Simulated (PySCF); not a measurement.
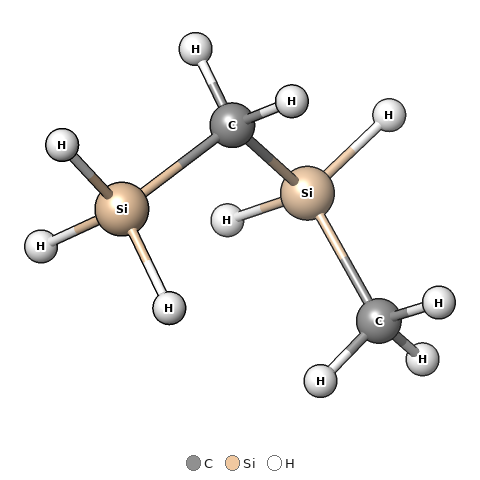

Geometry used (C₂H₁₀Si₂, SMILES C[SiH2]C[SiH3]).

Simulated rotational absorption lines between 26 and 40 GHz at 1.5 K: rigid rotor with the equilibrium constants and dipole of one optimised conformer (PBE0-D3(BJ)/def2-SVP, PySCF 2.14.0), commonest isotopes; no centrifugal distortion, hyperfine structure, internal rotation or nuclear-spin weights; lines within 1 MHz of each other are summed.

Question: What are the rotational constants, and what kind of rotor is it?

Answer: Rotational constants A, B, C = 7.296, 2.164, 1.860 GHz; Ray's κ = −0.89, an asymmetric top on the prolate side.

Question: Assign the strongest lines, as J(Ka,Kc).

Answer:
```csv
GHz,upper,lower,type,relative intensity
38.50,"3(3,1)","2(2,1)",c,1.00
38.49,"3(3,0)","2(2,0)",c,1.00
27.53,"3(2,1)","2(1,1)",c,0.69
28.38,"3(2,2)","2(1,2)",c,0.69
31.23,"4(2,2)","3(1,2)",c,0.69
32.86,"4(2,3)","3(1,3)",c,0.67
34.90,"5(2,3)","4(1,3)",c,0.58
37.49,"5(2,4)","4(1,4)",c,0.56
```

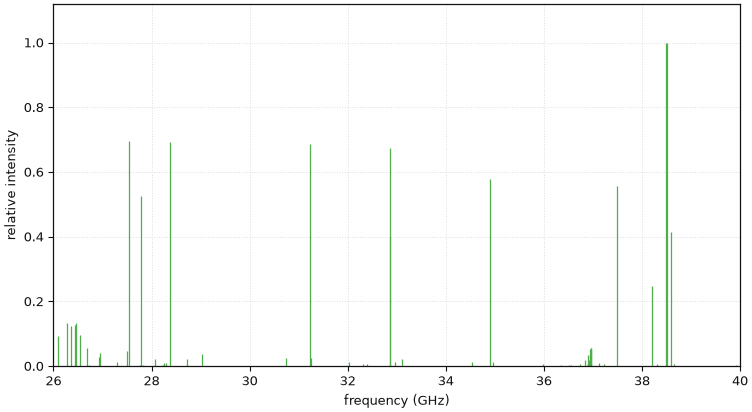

Caveats: coarse grid, loose stop and no frequency check, small forces are noise and the end may be a saddle.

Run time: the PBE0-D3(BJ)/def2-SVP geometry optimisation behind this (14 atoms in its input) needed 38 s on one thread of Arm Neoverse N1, with a peak memory of 0.48 GiB. The host was shared with other jobs, which can slow a run.
